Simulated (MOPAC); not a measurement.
Run report: CH4F2Si (charge +1), geometry relaxation (part 1 of 2)

- system: CH4F2Si, charge +1, multiplicity 2
- method: AM1, unrestricted (MOPAC 23.2.5)

The geometry was optimised with AM1.

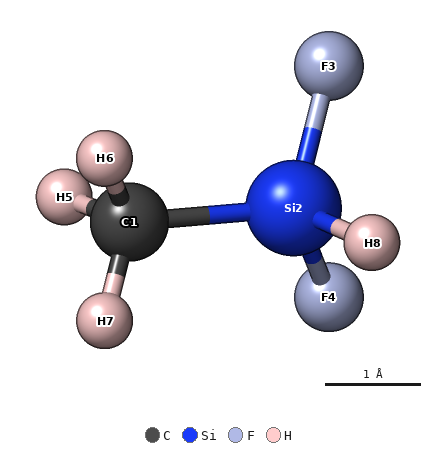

Figure 1. The structure as given in the input (ball-and-stick view, seen at a tilt; atoms are numbered from 1 in the order of the input). Bond lengths as drawn: C–H 1.12 Å, C–Si 1.79 Å, F–Si 1.62 Å and H–Si 1.45 Å.

## Input file (mol.mop)
```
AM1 DISP DOUBLET GNORM=0.05 CHARGE=1 CYCLES=300 THREADS=1 AUX(PRECISION=6)
optimise of CH4F2Si

C -0.387637 1 0.869422 1 -0.147513 1
Si 0.327337 1 -0.743832 1 0.174294 1
F 1.943064 1 -0.694915 1 0.210157 1
F -0.015633 1 -1.803684 1 -0.997513 1
H -0.039926 1 1.302889 1 -1.115696 1
H -0.125910 1 1.609049 1 0.646538 1
H -1.502102 1 0.830736 1 -0.196442 1
H -0.175873 1 -1.237302 1 1.443457 1
```

Launch command:
```bash
mopac mol.mop
```

## What the program printed
```
MOPAC v23.2.5
AM1 CALCULATION RESULTS

 *  AM1        - The AM1 Hamiltonian to be used
 *  DOUBLET    - SPIN STATE DEFINED AS A DOUBLET
 *
 *
 *
 *                 CHARGE ON SYSTEM = +1
 *
 *
 *
 *  THREADS=1  - MULTI-THREADING NOT USED
 *  CYCLES=    - DO A MAXIMUM OF 300 STEPS
 *  GNORM      - EXIT WHEN GRADIENT NORM DROPS BELOW 0.050
 *  AUX        - OUTPUT AUXILIARY INFORMATION
 *  DISP       - PRINT DISPERSION AND HYDROGEN BOND ENERGIES
AM1 DISP DOUBLET GNORM=0.05 CHARGE=1 CYCLES=300 THREADS=1 AUX(PRECISION=6)
 optimise of CH4F2Si

   ATOM   CHEMICAL          X               Y               Z
  NUMBER   SYMBOL      (ANGSTROMS)     (ANGSTROMS)     (ANGSTROMS)

     1       C         -0.38763700  *   0.86942200  *  -0.14751300  *
     2      Si          0.32733700  *  -0.74383200  *   0.17429400  *
     3       F          1.94306400  *  -0.69491500  *   0.21015700  *
     4       F         -0.01563300  *  -1.80368400  *  -0.99751300  *
     5       H         -0.03992600  *   1.30288900  *  -1.11569600  *
     6       H         -0.12591000  *   1.60904900  *   0.64653800  *
     7       H         -1.50210200  *   0.83073600  *  -0.19644200  *
     8       H         -0.17587300  *  -1.23730200  *   1.44345700  *

          CARTESIAN COORDINATES

    NO.       ATOM           X           Y           Z

     1         C         -0.3876      0.8694     -0.1475
     2        Si          0.3273     -0.7438      0.1743
     3         F          1.9431     -0.6949      0.2102
     4         F         -0.0156     -1.8037     -0.9975
     5         H         -0.0399      1.3029     -1.1157
     6         H         -0.1259      1.6090      0.6465
     7         H         -1.5021      0.8307     -0.1964
     8         H         -0.1759     -1.2373      1.4435

           Empirical Formula: C H4 Si F2  =     8 atoms

      MOLECULAR POINT GROUP   :   Cs

 DOUBLET STATE CALCULATION

          UHF CALCULATION, NO. OF ALPHA ELECTRONS =   13
                           NO. OF BETA  ELECTRONS =   12

          Geometry optimization using EF

          DIAGONAL MATRIX USED AS START HESSIAN
```

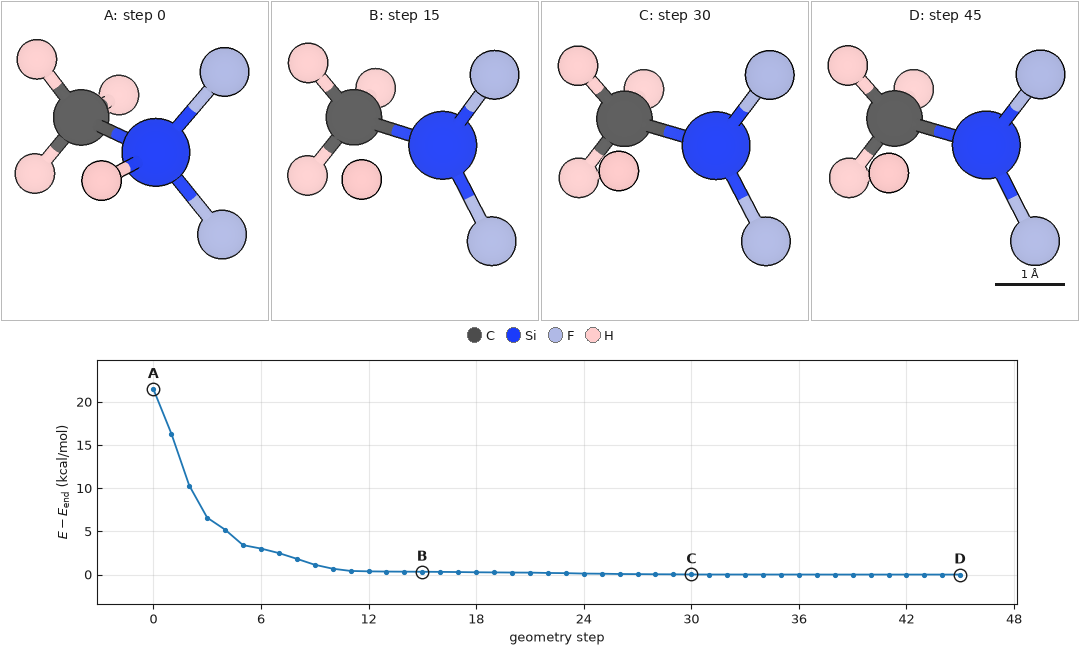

Figure 2. Frames of the relaxation (ball-and-stick view, seen at a tilt) above the curves, on which the letters mark them (steps are counted from 0).

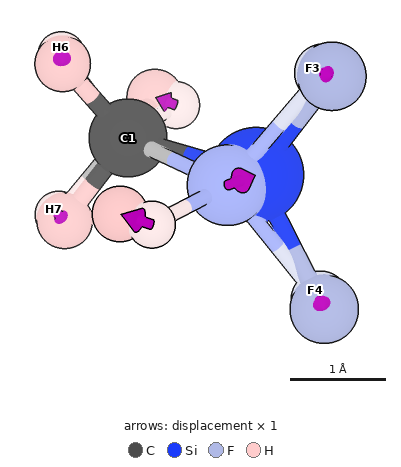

Figure 3. Start (faint) and end (solid) with the displacements as pink arrows, at true length (ball-and-stick view, seen at a tilt). The two geometries are laid on each other by the best rigid fit. Si2 moves most after the best rigid fit: 0.46 Å. Largest moves by element: Si 0.46 Å, H 0.39 Å, F 0.18 Å, C 0.06 Å. Distances before and after: Si2–H8 1.452 → 1.976 Å, C1–Si2 1.794 → 1.705 Å, Si2–F3 1.617 → 1.585 Å, C1–H5 1.116 → 1.133 Å. Bonds break: Si2–H8 (1.45 → 1.98 Å). Among the angles that change: C1–Si2–F3 112.0° → 124.6°, F3–Si2–F4 104.4° → 110.5°, H5–C1–H6 106.7° → 103.6°. The energy falls by 21.5 kcal/mol in 45 geometry steps. The largest force component goes from 3.7 to 0.00043 eV/Å. (Atoms are counted from 1 in the order of the input.)

```
 CYCLE:     1 TIME:   0.008 TIME LEFT:  2.00D  GRAD.:   126.575 HEAT:  59.45254
 CYCLE:     2 TIME:   0.008 TIME LEFT:  2.00D  GRAD.:   132.877 HEAT:  54.31596
 CYCLE:     3 TIME:   0.000 TIME LEFT:  2.00D  GRAD.:   110.298 HEAT:  48.28932
 CYCLE:     4 TIME:   0.000 TIME LEFT:  2.00D  GRAD.:   103.422 HEAT:  44.57021
 CYCLE:     5 TIME:   0.000 TIME LEFT:  2.00D  GRAD.:    78.484 HEAT:  43.17811
 CYCLE:     6 TIME:   0.008 TIME LEFT:  2.00D  GRAD.:    42.679 HEAT:  41.38807
 CYCLE:     7 TIME:   0.000 TIME LEFT:  2.00D  GRAD.:    36.182 HEAT:  40.99244
 CYCLE:     8 TIME:   0.000 TIME LEFT:  2.00D  GRAD.:    41.831 HEAT:  40.46599
 CYCLE:     9 TIME:   0.000 TIME LEFT:  2.00D  GRAD.:    17.831 HEAT:  39.80339
 CYCLE:    10 TIME:   0.008 TIME LEFT:  2.00D  GRAD.:    18.852 HEAT:  39.11488
 CYCLE:    11 TIME:   0.000 TIME LEFT:  2.00D  GRAD.:    14.379 HEAT:  38.65826
 CYCLE:    12 TIME:   0.000 TIME LEFT:  2.00D  GRAD.:     7.113 HEAT:  38.39934
 CYCLE:    13 TIME:   0.000 TIME LEFT:  2.00D  GRAD.:     3.530 HEAT:  38.35090
 CYCLE:    14 TIME:   0.008 TIME LEFT:  2.00D  GRAD.:     2.882 HEAT:  38.32677
 CYCLE:    15 TIME:   0.000 TIME LEFT:  2.00D  GRAD.:     2.721 HEAT:  38.31435
 CYCLE:    16 TIME:   0.000 TIME LEFT:  2.00D  GRAD.:     2.397 HEAT:  38.30422
 CYCLE:    17 TIME:   0.000 TIME LEFT:  2.00D  GRAD.:     3.159 HEAT:  38.29030
 CYCLE:    18 TIME:   0.000 TIME LEFT:  2.00D  GRAD.:     4.323 HEAT:  38.26973
 CYCLE:    19 TIME:   0.008 TIME LEFT:  2.00D  GRAD.:     4.301 HEAT:  38.24377
 CYCLE:    20 TIME:   0.000 TIME LEFT:  2.00D  GRAD.:     2.874 HEAT:  38.22996
 CYCLE:    21 TIME:   0.000 TIME LEFT:  2.00D  GRAD.:     3.816 HEAT:  38.21335
 CYCLE:    22 TIME:   0.000 TIME LEFT:  2.00D  GRAD.:     2.916 HEAT:  38.20458
 CYCLE:    23 TIME:   0.000 TIME LEFT:  2.00D  GRAD.:     3.394 HEAT:  38.16490
 CYCLE:    24 TIME:   0.000 TIME LEFT:  2.00D  GRAD.:     3.621 HEAT:  38.14179
 CYCLE:    25 TIME:   0.008 TIME LEFT:  2.00D  GRAD.:     3.828 HEAT:  38.09533
 CYCLE:    26 TIME:   0.000 TIME LEFT:  2.00D  GRAD.:     2.728 HEAT:  38.07826
 CYCLE:    27 TIME:   0.000 TIME LEFT:  2.00D  GRAD.:     2.248 HEAT:  38.04428
 CYCLE:    28 TIME:   0.000 TIME LEFT:  2.00D  GRAD.:     1.985 HEAT:  38.02953
 CYCLE:    29 TIME:   0.000 TIME LEFT:  2.00D  GRAD.:     2.030 HEAT:  38.01481
 CYCLE:    30 TIME:   0.008 TIME LEFT:  2.00D  GRAD.:     2.054 HEAT:  38.00716
 CYCLE:    31 TIME:   0.000 TIME LEFT:  2.00D  GRAD.:     1.865 HEAT:  37.99086
 CYCLE:    32 TIME:   0.000 TIME LEFT:  2.00D  GRAD.:     0.636 HEAT:  37.98574
 CYCLE:    33 TIME:   0.000 TIME LEFT:  2.00D  GRAD.:     0.381 HEAT:  37.98531
 CYCLE:    34 TIME:   0.000 TIME LEFT:  2.00D  GRAD.:     0.341 HEAT:  37.98513
 CYCLE:    35 TIME:   0.008 TIME LEFT:  2.00D  GRAD.:     0.314 HEAT:  37.98501
 CYCLE:    36 TIME:   0.000 TIME LEFT:  2.00D  GRAD.:     0.349 HEAT:  37.98431
 CYCLE:    37 TIME:   0.000 TIME LEFT:  2.00D  GRAD.:     0.392 HEAT:  37.98361
 CYCLE:    38 TIME:   0.000 TIME LEFT:  2.00D  GRAD.:     0.518 HEAT:  37.98157
 CYCLE:    39 TIME:   0.000 TIME LEFT:  2.00D  GRAD.:     0.418 HEAT:  37.98071
 CYCLE:    40 TIME:   0.008 TIME LEFT:  2.00D  GRAD.:     0.176 HEAT:  37.98040
 CYCLE:    41 TIME:   0.000 TIME LEFT:  2.00D  GRAD.:     0.115 HEAT:  37.98013
 CYCLE:    42 TIME:   0.000 TIME LEFT:  2.00D  GRAD.:     0.091 HEAT:  37.98011
 CYCLE:    43 TIME:   0.000 TIME LEFT:  2.00D  GRAD.:     0.072 HEAT:  37.98009
 CYCLE:    44 TIME:   0.008 TIME LEFT:  2.00D  GRAD.:     0.103 HEAT:  37.98006
 CYCLE:    45 TIME:   0.000 TIME LEFT:  2.00D  GRAD.:     0.057 HEAT:  37.98006
 CYCLE:    46 TIME:   0.000 TIME LEFT:  2.00D  GRAD.:     0.022 HEAT:  37.98006

     GRADIENT =  0.02217 IS LESS THAN CUTOFF =  0.05000

 -------------------------------------------------------------------------------
 AM1 DISP DOUBLET GNORM=0.05 CHARGE=1 CYCLES=300 THREADS=1 AUX(PRECISION=6)
 optimise of CH4F2Si

     GEOMETRY OPTIMISED USING EIGENVECTOR FOLLOWING (EF).
     SCF FIELD WAS ACHIEVED

                              AM1 CALCULATION

          FINAL HEAT OF FORMATION =         37.98006 KCAL/MOL =     158.90858 KJ/MOL

          TOTAL ENERGY            =     -28390.39130 KCAL/MOL = ELECTRONIC ENERGY + CORE-CORE REPULSION
          ENERGY OF ATOMS         =      28428.37136 KCAL/MOL
                              SUM =         37.98006 KCAL/MOL
          DISPERSION ENERGY       =          0.00000 KCAL/MOL
                              SUM =         37.98006 KCAL/MOL = FINAL HEAT OF FORMATION

          TOTAL ENERGY            =      -1231.12389 EV
          ELECTRONIC ENERGY       =      -2787.55091 EV
          CORE-CORE REPULSION     =       1556.42702 EV
          COSMO AREA              =        105.38 SQUARE ANGSTROMS
          COSMO VOLUME            =         92.38 CUBIC ANGSTROMS

          GRADIENT NORM           =          0.02217          =       0.00784 PER ATOM
          IONIZATION POTENTIAL    =         17.747595 EV
          ALPHA SOMO LUMO (EV)    =        -17.748 -6.658
          BETA  SOMO LUMO (EV)    =        -18.762 -7.974
          NO. OF ALPHA ELECTRONS  =         13
          NO. OF BETA  ELECTRONS  =         12
          MOLECULAR WEIGHT        =         82.1249         POINT GROUP:  Cs

          MOLECULAR DIMENSIONS (Angstroms)

            Atom       Atom       Distance
            H     7    F     3     3.83386
            H     6    F     4     3.58694
            H     8    H     5     3.27748

          SCF CALCULATIONS        =         49

          WALL-CLOCK TIME         =      0.086 SECONDS
          COMPUTATION TIME        =      0.092 SECONDS

   ATOM   CHEMICAL          X               Y               Z
  NUMBER   SYMBOL      (ANGSTROMS)     (ANGSTROMS)     (ANGSTROMS)

     1       C         -0.41636353  *   0.84701289  *  -0.07885902  *
     2      Si          0.46180533  *  -0.61143816  *  -0.16875632  *
     3       F          1.95812265  *  -0.79304544  *   0.32104671  *
     4       F         -0.05180427  *  -1.92957882  *  -0.88307778  *
     5       H         -0.20359272  *   1.55264619  *  -0.93939694  *
     6       H         -0.20408633  *   1.47294024  *   0.83489617  *
     7       H         -1.53674086  *   0.72592902  *  -0.09980608  *
     8       H         -0.41838903  *  -0.89503339  *   1.57777629  *

                             CARTESIAN COORDINATES

   1    C       -0.416363531     0.847012894    -0.078859020
   2   Si        0.461805330    -0.611438162    -0.168756315
   3    F        1.958122654    -0.793045438     0.321046708
   4    F       -0.051804272    -1.929578824    -0.883077784
   5    H       -0.203592717     1.552646193    -0.939396941
   6    H       -0.204086327     1.472940242     0.834896168
   7    H       -1.536740863     0.725929017    -0.099806083
   8    H       -0.418389033    -0.895033389     1.577776286

           Empirical Formula: C H4 Si F2  =     8 atoms

      MOLECULAR POINT GROUP   :   Cs

          ALPHA EIGENVALUES
 -55.06479 -54.70930 -35.41339 -24.08219 -22.78835 -22.07140 -21.80678 -20.68717
 -20.63393 -19.57972 -19.28292 -18.89541 -17.74759  -6.65824  -5.12275  -3.86672
  -3.71187  -1.80606  -1.61167  -0.44569

           BETA EIGENVALUES
 -54.95563 -54.59811 -35.31874 -23.97259 -22.41704 -22.03981 -21.77021 -20.61780
 -20.39324 -19.25576 -19.18950 -18.76224  -7.97425  -5.23811  -4.72087  -3.84658
  -3.66314  -1.75011  -1.59950  -0.42894

              NET ATOMIC CHARGES AND DIPOLE CONTRIBUTIONS
```
